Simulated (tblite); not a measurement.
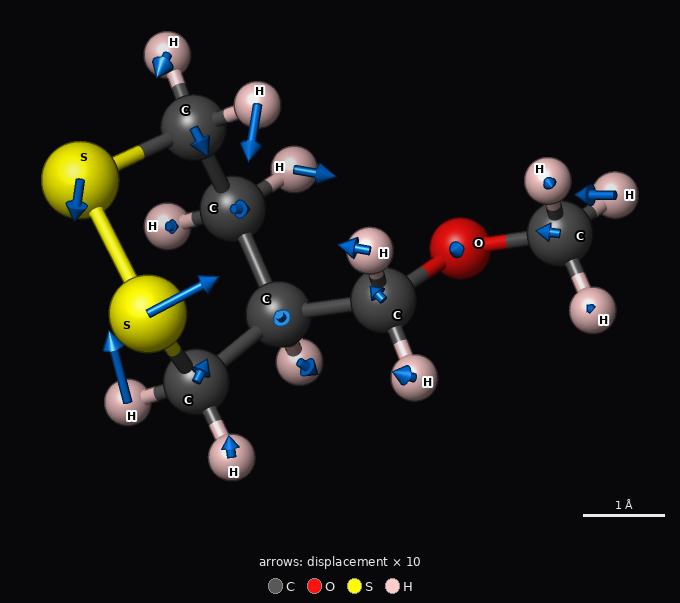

This is a relaxation of C6H12OS2. The starting structure is drawn; blue arrows show the displacements, magnified 10 times. The two geometries are superimposed by the best rigid fit.

A ball-and-stick model, seen at a tilt.

These are results of GFN2-xTB geometry optimisation, gas phase in tblite 0.8.0, not measurements. 

**What did the optimiser do to the structure, and how much energy did it gain?**

The atom that moves furthest after the best rigid fit is an S atom (0.10 Å). Largest moves by element: S 0.10 Å, H 0.10 Å, C 0.04 Å, O 0.02 Å. Near-neighbour distances that change, for instance: C–O 1.429 → 1.403 Å, S–S 2.058 → 2.037 Å, C–C 1.544 → 1.526 Å, C–S 1.812 → 1.830 Å. Bond angles that change, for instance: H–C–H 105.2° → 108.3°, C–S–S 100.7° → 97.8°, H–C–H 106.7° → 109.5°. The energy falls by 2.12 kcal/mol in 29 geometry steps. The run took 0.22 s on 1 thread of Arm Neoverse V2 (shared host).
